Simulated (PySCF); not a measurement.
**C5H9F: NMR shifts, electronic excitations and K edges in gas and solvents**

Aim: compute the NMR shifts, electronic excitations and K edges of C5H9F (`C=C[C@H](C)CF`), and see what a dielectric continuum does where one was used.

The runs use PySCF 2.14.0, with density-fitted response routines of our own; the level of theory stands in each step. All values are computed, except where a source is named. Atoms count from 0, in the outputs and in this text.

## Step 1: The molecule as given

15 atoms, charge 0, multiplicity 1; geometry from: GFN2-xTB.

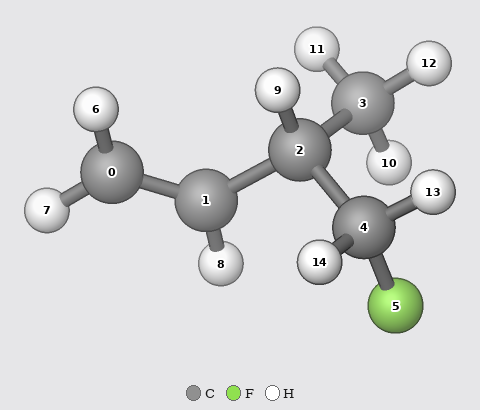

As it starts; carbon grey, fluorine green, hydrogen white, atoms numbered.

## Step 2: Optimising the geometry at PBE0-D3(BJ)/def2-SVP

Job settings and geometry (Å):

```
{"job": {"xc": "PBE0", "basis": "def2-SVP", "d3": "d3bj", "grid": 1, "kind": "geom"}, "charge": 0, "multiplicity": 1}
C      2.025001    -0.594791    -0.818776
C      0.727736    -0.358086    -0.808884
C     -0.036425     0.127780     0.388402
C     -1.079165    -0.910485     0.808908
C     -0.714832     1.464008     0.072006
F     -1.608803     1.331090    -0.962223
H      2.636573    -0.449506     0.057450
H      2.533369    -0.947199    -1.699904
H      0.129913    -0.511084    -1.697091
H      0.656737     0.308043     1.216745
H     -1.805470    -1.052250     0.012172
H     -0.597388    -1.863042     1.015012
H     -1.603843    -0.582697     1.703770
H     -1.285257     1.830874     0.932063
H      0.017439     2.215336    -0.241561
```

The run is started by

```bash
$ OMP_NUM_THREADS=1 python probes_run.py task.json out
```

This one command runs all jobs of the session in turn.

Standard output:

```text
step   0  E = -295.21731906  max force = 0.011688
step   1  E = -295.21906158  max force = 0.002299
step   2  E = -295.21906992  max force = 0.001137
step   3  E = -295.21907612  max force = 0.000737
step   4  E = -295.21908150  max force = 0.000105
optimisation converged
```

Wall time 71 s (1 thread, shared host).

Along the way:

| step | energy from step 0 (eV) | largest force component (eV/Å) |
| --- | --- | --- |
| 0 | 0.0000 | 0.6010 |
| 1 | -0.0474 | 0.1182 |
| 2 | -0.0476 | 0.0585 |
| 3 | -0.0478 | 0.0379 |
| 4 | -0.0480 | 0.0054 |

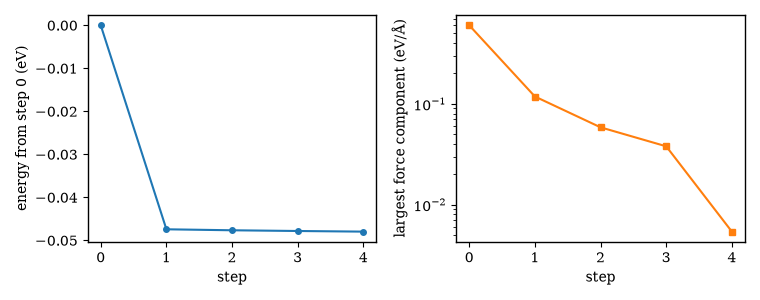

Energy and force, step by step.

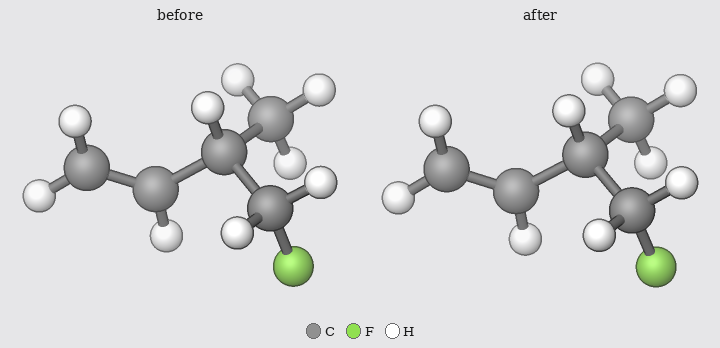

Before and after, at one scale.

Distances of close pairs at the start and the end, largest changes first:

| bond | before (Å) | after (Å) | change (Å) |
| --- | --- | --- | --- |
| C0–H6 | 1.078 | 1.095 | +0.017 |
| C0–H7 | 1.077 | 1.093 | +0.017 |
| C1–H8 | 1.082 | 1.097 | +0.016 |
| C0–C1 | 1.319 | 1.333 | +0.014 |
| C3–H12 | 1.088 | 1.102 | +0.014 |
| C3–H10 | 1.087 | 1.100 | +0.013 |
| C3–H11 | 1.087 | 1.099 | +0.012 |
| C2–C4 | 1.532 | 1.522 | -0.010 |

The next job starts from the end point, and lists it.

| at the end point | value |
| --- | --- |
| point group (found at 0.08 Å tolerance) | C1 |
| rotational constants (GHz, main isotopes) | 5.089, 2.449, 1.981 |
| dipole moment (D) | 1.53 |

## Step 3: NMR shieldings: PBE0/pcSseg-1 in chloroform

Job settings and geometry (Å):

```
{"job": {"kind": "nmr", "xc": "PBE0", "basis": "pcSseg-1", "solvent": "chloroform", "pop": true}, "charge": 0, "multiplicity": 1}
C      2.031325    -0.632716    -0.831792
C      0.720981    -0.388032    -0.829380
C     -0.068649     0.089327     0.355830
C     -1.083251    -0.961822     0.805251
C     -0.761042     1.408627     0.046523
F     -1.674236     1.243381    -0.969630
H      2.640567    -0.493111     0.067857
H      2.546377    -0.984599    -1.729586
H      0.140485    -0.539839    -1.747844
H      0.633574     0.293592     1.183988
H     -1.826091    -1.140585     0.013595
H     -0.586631    -1.915906     1.032473
H     -1.624009    -0.630215     1.705792
H     -1.300054     1.779172     0.936486
H     -0.027814     2.170786    -0.267125
```

Level: GIAO PBE0/pcSseg-1 NMR shielding, non-relativistic, IEF-PCM chloroform.

Standard output:

```text
coarse grid: 12096 points
cycle   1  E = -295.3045194076  dE =  4.560e-01  |g| = 5.055e-01  |ddm| = 3.193e+00
cycle   2  E = -295.2875121717  dE =  1.701e-02  |g| = 6.300e-01  |ddm| = 7.621e-01
cycle   3  E = -295.3549566510  dE = -6.744e-02  |g| = 5.962e-02  |ddm| = 4.300e-01
cycle   4  E = -295.3555160635  dE = -5.594e-04  |g| = 2.464e-02  |ddm| = 5.612e-02
cycle   5  E = -295.3556463610  dE = -1.303e-04  |g| = 4.332e-03  |ddm| = 2.140e-02
cycle   6  E = -295.3556494478  dE = -3.087e-06  |g| = 2.209e-03  |ddm| = 4.793e-03
final grid: 115992 points
cycle   7  E = -295.3986805046  dE = -2.829e-05  |g| = 8.971e-03  |ddm| = 2.393e-02
cycle   8  E = -295.3986639841  dE =  1.652e-05  |g| = 1.242e-02  |ddm| = 1.700e-02
cycle   9  E = -295.3987003531  dE = -3.637e-05  |g| = 1.563e-03  |ddm| = 9.795e-03
cycle  10  E = -295.3987009286  dE = -5.755e-07  |g| = 1.908e-04  |ddm| = 1.132e-03
cycle  11  E = -295.3987009353  dE = -6.692e-09  |g| = 1.098e-04  |ddm| = 2.043e-04
cycle  12  E = -295.3987009374  dE = -2.165e-09  |g| = 1.495e-05  |ddm| = 7.578e-05
cycle  13  E = -295.3987009375  dE = -3.479e-11  |g| = 5.603e-06  |ddm| = 1.516e-05
converged SCF energy = -295.3987009375

GIAO shielding tensors (ppm)
atom      isotropic    diamagn.    paramagn.     s11        s22        s33       span
  0 C       62.751     254.439    -191.688    -48.408     81.734    154.927    203.335
  1 C       32.573     256.859    -224.286    -96.889     37.476    157.133    254.022
  2 C      140.026     246.075    -106.049    128.659    142.195    149.224     20.565
  3 C      165.732     247.395     -81.663    145.140    166.181    185.876     40.736
  4 C       94.860     243.134    -148.274     63.559     81.943    139.079     75.520
  5 F      439.148     474.975     -35.827    401.712    449.498    466.234     64.522
  6 H       25.813      31.036      -5.222     22.370     25.153     29.917      7.547
  7 H       25.856      28.782      -2.927     23.088     24.708     29.771      6.683
  8 H       24.860      31.726      -6.866     21.822     23.906     28.853      7.031
  9 H       29.313      32.728      -3.415     26.372     27.944     33.622      7.249
 10 H       29.722      29.958      -0.236     25.844     28.965     34.358      8.514
 11 H       30.315      29.676       0.639     26.053     28.610     36.281     10.228
 12 H       30.137      29.558       0.579     26.259     27.168     36.984     10.725
 13 H       26.715      29.093      -2.378     22.544     26.751     30.849      8.305
 14 H       26.758      29.094      -2.336     22.584     27.119     30.571      7.987
```

Run time: 39 s. Hardware: 1 thread, shared host.

Shifts follow as δ = σ(reference) − σ, with reference shieldings (ppm) from runs at the same level and on the same kind of geometry: 1H TMS 31.25, 13C TMS 185.2, 19F CFCl3 179.6. The references are single molecules in the same continuum, so shifts against H2O, NH3, PH3, H3PO4 or CFCl3 are not on the usual liquid scales and can be off by tens of ppm. Atoms listed in one row are averaged.

| atoms | environment | σ (ppm) | δ (ppm) |
| --- | --- | --- | --- |
| C1 | alkene CH | 32.6 | 152.6 |
| C0 | terminal =CH2 carbon | 62.8 | 122.4 |
| C4 | sp3 CH2 bonded to F | 94.9 | 90.3 |
| C2 | allylic sp3 CH | 140.0 | 45.1 |
| C3 | methyl carbon | 165.7 | 19.4 |
| H8 | hydrogen on an alkene CH | 24.86 | 6.39 |
| H6 | hydrogen on a terminal =CH2 carbon | 25.81 | 5.43 |
| H7 | hydrogen on a terminal =CH2 carbon | 25.86 | 5.39 |
| H13 | hydrogen on an sp3 CH2 bonded to F | 26.71 | 4.53 |
| H14 | hydrogen on an sp3 CH2 bonded to F | 26.76 | 4.49 |
| H9 | hydrogen on an allylic sp3 CH | 29.31 | 1.93 |
| H10, H11, H12 | hydrogen on a methyl carbon | 30.06 | 1.19 |
| F5 | fluorine on an sp3 carbon | 439.1 | -259.5 |

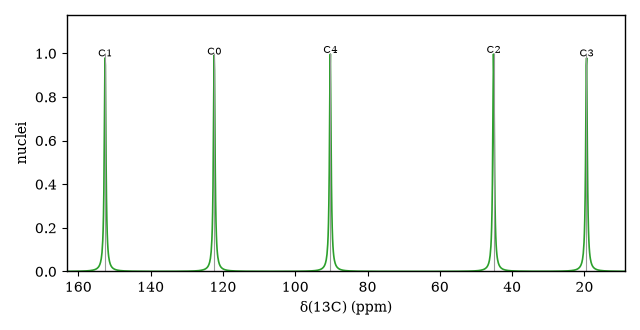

13C lines at the computed shifts, without couplings. Lines are broadened to a width of 0.53 ppm (Lorentzian).

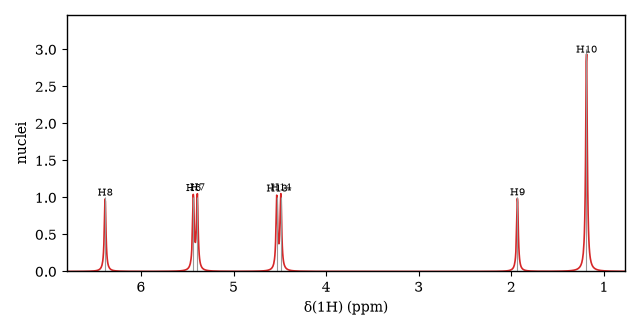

1H lines at the computed shifts, without couplings. Lines are broadened to a width of 0.02 ppm (Lorentzian).

Charges from the same density, by scheme (e):

| atoms | Mulliken | IAO | Hirshfeld | ESP fit |
| --- | --- | --- | --- | --- |
| C0 | -0.18 | -0.33 | -0.11 | -0.53 |
| C1 | -0.19 | -0.14 | -0.04 | -0.12 |
| C2 | -0.37 | -0.12 | -0.03 | 0.29 |
| C3 | -0.23 | -0.41 | -0.12 | -0.49 |
| C4 | 0.21 | 0.05 | 0.03 | -0.12 |
| F5 | -0.35 | -0.34 | -0.12 | -0.22 |

ESP fit charges:

C0 -0.53; C1 -0.12; C2 0.29; C3 -0.49; C4 -0.12; F5 -0.22; H6 0.20; H7 0.21; H8 0.14; H9 0.03; H10 0.13; H11 0.13; H12 0.13; H13 0.12; H14 0.10

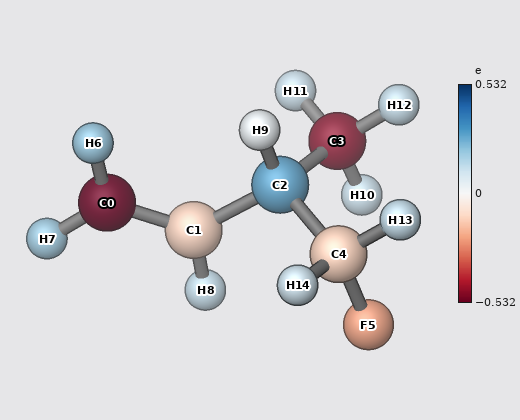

ESP fit charges, as colours on the atoms.

Mayer bond orders: C0–C1 1.99, C1–C2 0.97, C2–C3 1.01, C2–C4 1.02, C4–F5 0.87.

## Step 4: Shielding tensors: PBE0/pcSseg-1 in dimethylsulfoxide

The job, as its differences from that of step 3:

```diff
@@ -1,2 +1,2 @@
-{"job": {"kind": "nmr", "xc": "PBE0", "basis": "pcSseg-1", "solvent": "chloroform", "pop": true}, "charge": 0, "multiplicity": 1}
+{"job": {"kind": "nmr", "xc": "PBE0", "basis": "pcSseg-1", "solvent": "dimethylsulfoxide", "pop": false}, "charge": 0, "multiplicity": 1}
 C      2.031325    -0.632716    -0.831792
```

Method: GIAO PBE0/pcSseg-1 NMR shielding, non-relativistic, IEF-PCM dimethylsulfoxide.

Standard output:

```text
coarse grid: 12096 points
cycle   1  E = -295.3067766144  dE =  4.538e-01  |g| = 5.028e-01  |ddm| = 3.193e+00
cycle   2  E = -295.2911279049  dE =  1.565e-02  |g| = 6.207e-01  |ddm| = 7.397e-01
cycle   3  E = -295.3564087556  dE = -6.528e-02  |g| = 5.871e-02  |ddm| = 4.159e-01
cycle   4  E = -295.3569520361  dE = -5.433e-04  |g| = 2.416e-02  |ddm| = 5.498e-02
cycle   5  E = -295.3570773323  dE = -1.253e-04  |g| = 4.363e-03  |ddm| = 2.072e-02
cycle   6  E = -295.3570805194  dE = -3.187e-06  |g| = 2.218e-03  |ddm| = 4.711e-03
final grid: 115992 points
cycle   7  E = -295.4001043756  dE = -2.870e-05  |g| = 8.858e-03  |ddm| = 2.390e-02
cycle   8  E = -295.4000893836  dE =  1.499e-05  |g| = 1.209e-02  |ddm| = 1.647e-02
cycle   9  E = -295.4001237892  dE = -3.441e-05  |g| = 1.486e-03  |ddm| = 9.352e-03
cycle  10  E = -295.4001243017  dE = -5.126e-07  |g| = 1.797e-04  |ddm| = 1.065e-03
cycle  11  E = -295.4001243078  dE = -6.035e-09  |g| = 1.035e-04  |ddm| = 1.918e-04
cycle  12  E = -295.4001243097  dE = -1.959e-09  |g| = 1.463e-05  |ddm| = 7.054e-05
cycle  13  E = -295.4001243097  dE = -3.104e-11  |g| = 5.350e-06  |ddm| = 1.481e-05
converged SCF energy = -295.4001243097

GIAO shielding tensors (ppm)
atom      isotropic    diamagn.    paramagn.     s11        s22        s33       span
  0 C       62.659     254.489    -191.830    -48.520     81.032    155.465    203.985
  1 C       32.275     257.051    -224.776    -97.461     37.100    157.185    254.646
  2 C      140.307     246.021    -105.714    129.185    142.227    149.508     20.323
  3 C      165.927     247.517     -81.590    145.375    166.327    186.080     40.705
  4 C       94.612     243.300    -148.688     62.999     81.434    139.404     76.405
  5 F      441.313     475.240     -33.927    403.411    451.906    468.623     65.212
  6 H       25.746      30.959      -5.214     22.334     25.057     29.846      7.511
  7 H       25.816      28.767      -2.951     23.045     24.679     29.724      6.680
  8 H       24.854      31.783      -6.929     21.784     23.929     28.848      7.064
  9 H       29.206      32.616      -3.409     26.222     27.822     33.576      7.354
 10 H       29.783      30.039      -0.256     25.905     29.037     34.407      8.502
 11 H       30.327      29.700       0.627     26.062     28.613     36.307     10.245
 12 H       30.071      29.513       0.558     26.182     27.088     36.944     10.761
 13 H       26.634      29.020      -2.386     22.457     26.657     30.789      8.332
 14 H       26.721      29.074      -2.353     22.528     27.088     30.547      8.019
```

Wall time 34 s (1 thread, shared host).

This run: δ C1 153.2, C0 122.8, C4 90.9, C2 45.2, H8 6.39, H6 5.49 ppm.

## Step 5: Excited states and response: CAM-B3LYP/def2-SVPD

The job, as its differences from that of step 4:

```diff
@@ -1,2 +1,2 @@
-{"job": {"kind": "nmr", "xc": "PBE0", "basis": "pcSseg-1", "solvent": "dimethylsulfoxide", "pop": false}, "charge": 0, "multiplicity": 1}
+{"job": {"kind": "uv", "xc": "CAM-B3LYP", "basis": "def2-SVPD", "dynamic": true, "nstates": 6, "ntriplets": 0}, "charge": 0, "multiplicity": 1}
 C      2.031325    -0.632716    -0.831792
```

With the program's defaults for keys left out, this is: TDDFT CAM-B3LYP/def2-SVPD, vertical, gas phase, core orbitals frozen in the response.

Standard output:

```text
coarse grid: 12096 points
cycle   1  E = -295.3212283801  dE =  5.509e-01  |g| = 4.827e-01  |ddm| = 6.261e+00
cycle   2  E = -295.3173282643  dE =  3.900e-03  |g| = 5.652e-01  |ddm| = 1.220e+00
cycle   3  E = -295.3694809974  dE = -5.215e-02  |g| = 5.378e-02  |ddm| = 5.100e-01
cycle   4  E = -295.3699406183  dE = -4.596e-04  |g| = 2.305e-02  |ddm| = 1.015e-01
cycle   5  E = -295.3700679055  dE = -1.273e-04  |g| = 4.016e-03  |ddm| = 4.579e-02
cycle   6  E = -295.3700718158  dE = -3.910e-06  |g| = 9.427e-04  |ddm| = 9.397e-03
final grid: 115992 points
cycle   7  E = -295.4237145093  dE = -3.035e-05  |g| = 4.080e-03  |ddm| = 9.502e-02
cycle   8  E = -295.4237139155  dE =  5.938e-07  |g| = 4.684e-03  |ddm| = 1.607e-02
cycle   9  E = -295.4237182287  dE = -4.313e-06  |g| = 4.575e-04  |ddm| = 5.893e-03
cycle  10  E = -295.4237182689  dE = -4.018e-08  |g| = 1.476e-04  |ddm| = 7.985e-04
cycle  11  E = -295.4237182744  dE = -5.469e-09  |g| = 2.450e-05  |ddm| = 3.720e-04
cycle  12  E = -295.4237182745  dE = -1.398e-10  |g| = 9.527e-06  |ddm| = 7.141e-05
converged SCF energy = -295.4237182745

Static polarisability (au): isotropic 63.714, principal 56.854 57.496 76.792

Singlet excitations
state   eV       nm        f      main configurations
  1   7.3984    167.6   0.19346   H->L 0.53, H->L+1 0.28, H->L+3 0.15
  2   7.4538    166.3   0.30545   H->L+1 0.44, H->L 0.42, H->L+3 0.09
  3   7.8610    157.7   0.00608   H->L+2 0.50, H->L+3 0.19, H->L+4 0.09
  4   7.9419    156.1   0.00528   H-1->L 0.69, H-3->L 0.08
  5   8.2478    150.3   0.00748   H->L+3 0.47, H->L+2 0.25, H->L+1 0.19
  6   8.6897    142.7   0.02327   H->L+4 0.71, H->L+2 0.12
```

Wall time 84 s (1 thread, shared host).

The orbitals next to the gap, with their largest atomic shares:

| orbital | eV | atoms |
| --- | --- | --- |
| HOMO−3 | -11.19 | C2 20 %, C3 17 %, F5 12 % |
| HOMO−2 | -10.96 | F5 25 %, C4 21 %, C2 15 % |
| HOMO−1 | -10.67 | C2 16 %, C1 16 %, F5 14 % |
| HOMO | -8.95 | C0 39 %, C1 35 %, C2 6 % |
| LUMO | 1.25 | C0 32 %, C1 31 %, H6 7 % |
| LUMO+1 | 1.38 | C3 14 %, C4 13 %, C0 13 % |
| LUMO+2 | 1.96 | H9 13 %, H8 11 %, F5 11 % |

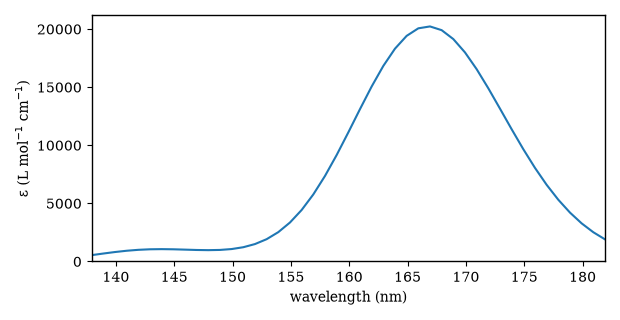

Absorption spectrum: each of the 6 states is a Gaussian band of 0.4 eV half-width at 1/e. Beyond the last state computed it falls off for lack of states.

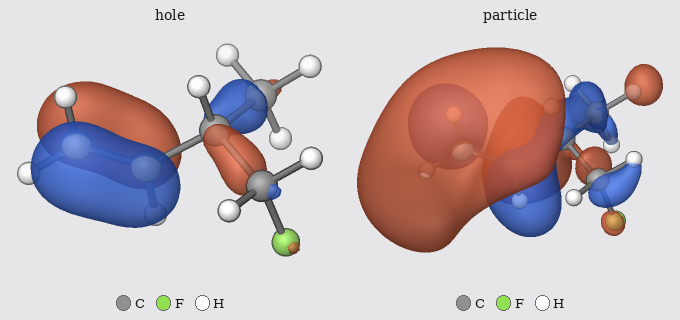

Leading natural transition orbitals of singlet state 2: the electron leaves the hole (left) for the particle orbital (right).

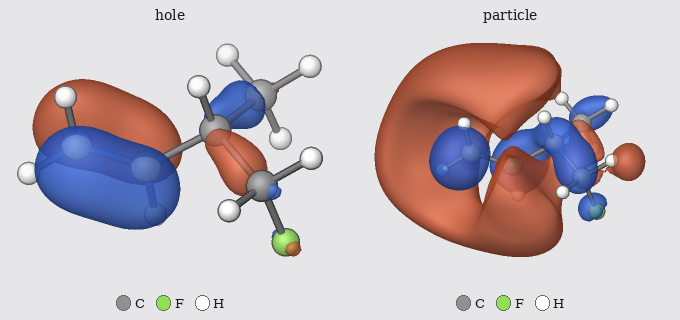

Leading natural transition orbitals of singlet state 1: the electron leaves the hole (left) for the particle orbital (right).

Further results of this job:

| property | computed |
| --- | --- |
| dipole moment (D) | 1.72 |
| polarisability (Å³) | 9.44 |
| HOMO–LUMO gap (eV) | 10.19 |
| −ε(HOMO) (eV) | 8.95 |
| C6 with itself (au) | 1750 |

Orbitals, density, ELF and potential are computed afterwards from the orbital file.

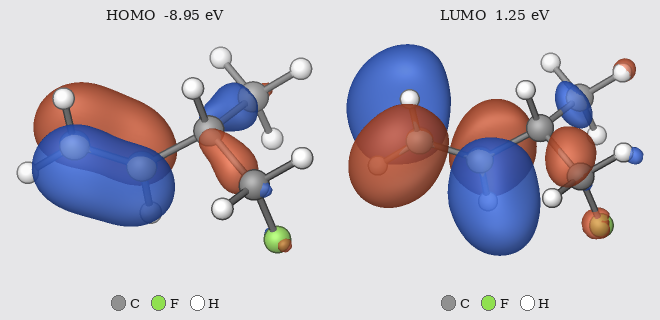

Frontier orbitals at CAM-B3LYP/def2-SVPD; each surface holds 70 % of the orbital's density, blue and red mark the sign.

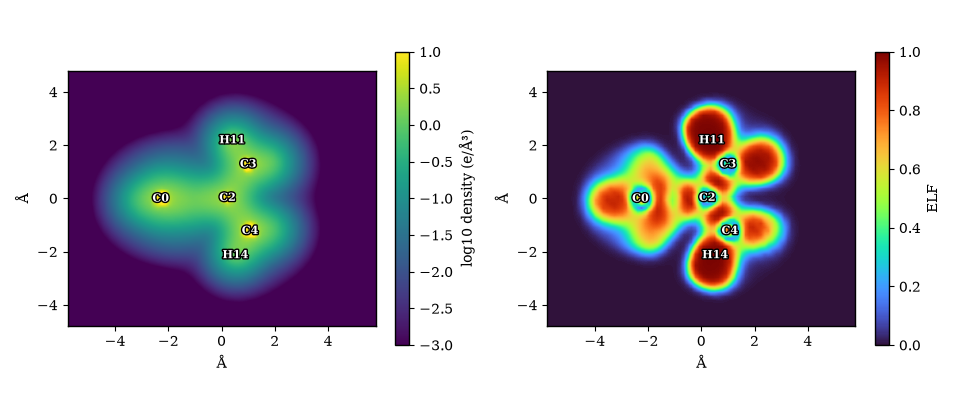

Density (left) and ELF (right) in a plane through or near 6 of the atoms.

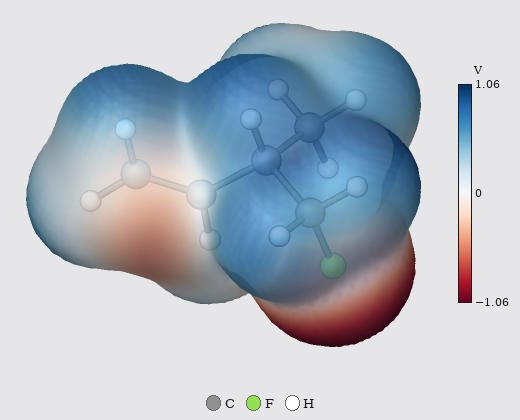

The potential that a unit positive charge feels on the 0.002 e/bohr³ surface, from -1.06 V near F5 to 0.89 V near H13.

## Step 6: Excited states and response: CAM-B3LYP/def2-SVPD in chloroform

The job, as its differences from that of step 5:

```diff
@@ -1,2 +1,2 @@
-{"job": {"kind": "uv", "xc": "CAM-B3LYP", "basis": "def2-SVPD", "dynamic": true, "nstates": 6, "ntriplets": 0}, "charge": 0, "multiplicity": 1}
+{"job": {"kind": "uv", "xc": "CAM-B3LYP", "basis": "def2-SVPD", "solvent": "chloroform", "nstates": 6, "ntriplets": 0}, "charge": 0, "multiplicity": 1}
 C      2.031325    -0.632716    -0.831792
```

Method: TDDFT CAM-B3LYP/def2-SVPD, vertical, IEF-PCM chloroform (non-equilibrium linear response), core orbitals frozen in the response.

Standard output:

```text
coarse grid: 12096 points
cycle   1  E = -295.3273185827  dE =  5.451e-01  |g| = 4.741e-01  |ddm| = 6.284e+00
cycle   2  E = -295.3257577504  dE =  1.561e-03  |g| = 5.416e-01  |ddm| = 1.173e+00
cycle   3  E = -295.3732704388  dE = -4.751e-02  |g| = 5.171e-02  |ddm| = 4.863e-01
cycle   4  E = -295.3737019413  dE = -4.315e-04  |g| = 2.228e-02  |ddm| = 9.861e-02
cycle   5  E = -295.3738201157  dE = -1.182e-04  |g| = 3.636e-03  |ddm| = 4.383e-02
cycle   6  E = -295.3738233970  dE = -3.281e-06  |g| = 8.192e-04  |ddm| = 8.869e-03
final grid: 115992 points
cycle   7  E = -295.4274548718  dE = -3.060e-05  |g| = 3.995e-03  |ddm| = 9.565e-02
cycle   8  E = -295.4274546085  dE =  2.633e-07  |g| = 4.460e-03  |ddm| = 1.543e-02
cycle   9  E = -295.4274584127  dE = -3.804e-06  |g| = 4.401e-04  |ddm| = 5.393e-03
cycle  10  E = -295.4274584484  dE = -3.561e-08  |g| = 1.431e-04  |ddm| = 7.523e-04
cycle  11  E = -295.4274584534  dE = -5.033e-09  |g| = 1.887e-05  |ddm| = 3.658e-04
cycle  12  E = -295.4274584535  dE = -9.788e-11  |g| = 7.261e-06  |ddm| = 5.766e-05
converged SCF energy = -295.4274584535

Static polarisability (au): isotropic 77.912, principal 69.498 70.707 93.533

Singlet excitations
state   eV       nm        f      main configurations
  1   7.2357    171.4   0.52437   H->L 0.95
  2   7.4472    166.5   0.10905   H->L+1 0.70, H->L+3 0.20
  3   7.8499    157.9   0.00199   H-1->L 0.73
  4   7.9684    155.6   0.00511   H->L+2 0.50, H->L+3 0.29
  5   8.2807    149.7   0.00793   H->L+3 0.37, H->L+2 0.30, H->L+1 0.22
  6   8.6786    142.9   0.00389   H-3->L 0.37, H-2->L 0.32, H-5->L 0.10
```

Run time: 58 s. Hardware: 1 thread, shared host.

Key values: HOMO -8.87 eV, LUMO 1.32 eV; lowest singlet 7.24 eV.

(Part 1 of 2 ends here.)
